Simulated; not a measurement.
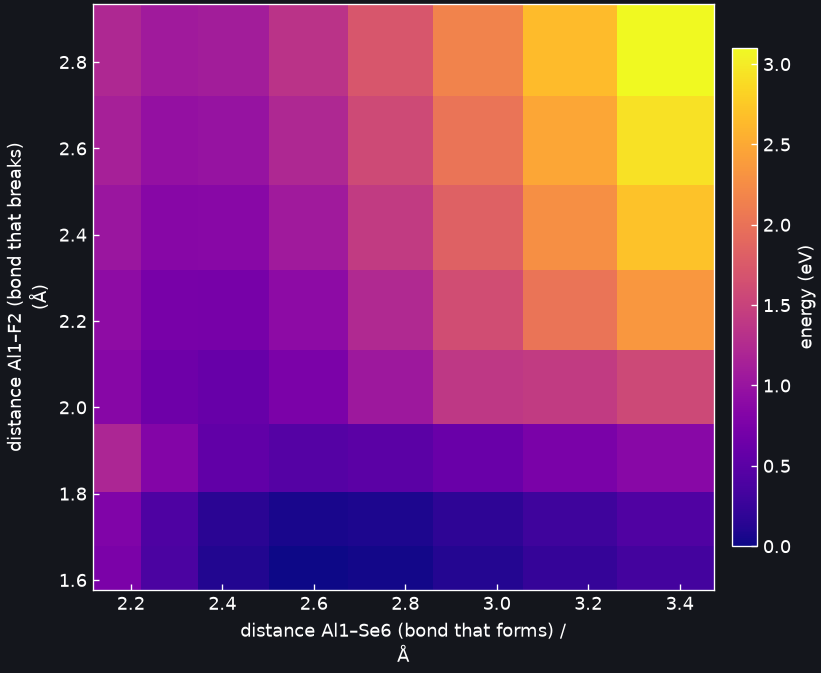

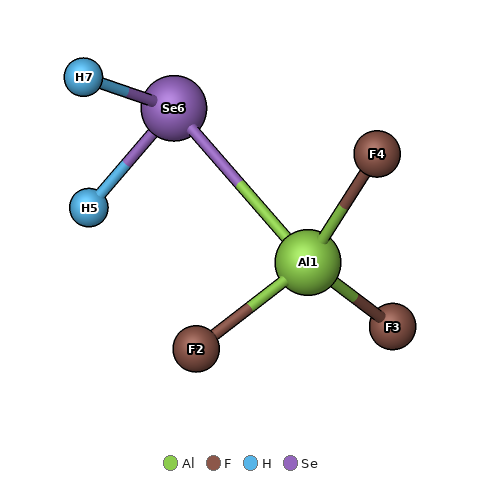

Energy landscape of the reacting system AlF₃H₂Se (fragments AlF₃ + H₂Se where the first distance is long, AlF₂HSe + FH where the second is long). 
- First axis: distance Al1–Se6 (bond that forms). Second axis: distance Al1–F2 (bond that breaks).
- Relaxed at each point: all other coordinates.
- Grid: 8 × 8 points.
- Points are written as (first, second).
- Energies are in eV, from the lowest grid point.
- Energies and slopes of some neighbouring points disagree (a jump in structure or state, or too coarse a mesh). The reference is spin-restricted, so regions where a bond is pulled apart into radicals lie too high.
- All numbers below come from RKS B3LYP-D4/def2-SVP.

In the figure: one coloured cell a grid point. The second picture is the structure at the lowest point.

Where are the lowest and the highest points?

Answer. The lowest grid point is at (2.585 Å, 1.629 Å). It lies on the edge of the grid, but the force there points inwards, so the minimum lies inside the range. The highest grid point, (3.369 Å, 2.829 Å), lies 3.10 eV above the lowest.

Time for the 64 points that were run: 31 min on 1 thread of Arm Neoverse V1 (shared host).
